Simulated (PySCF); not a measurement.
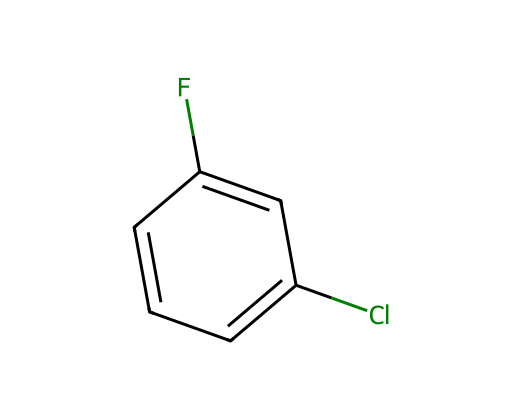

Figure made from data computed with PySCF.

Question: Write the SMILES.

Answer: Fc1cccc(Cl)c1

Question: What is the molecular formula?

Answer: C6H4ClF.

Question: An optimisation with PBE0-D3(BJ)/def2-SVP gave a structure of which point group?

Answer: Cs.

Time and hardware: the PBE0-D3(BJ)/def2-SVP geometry optimisation behind this (12 atoms in its input) took 85 s (wall time) on one thread (processor not recorded).
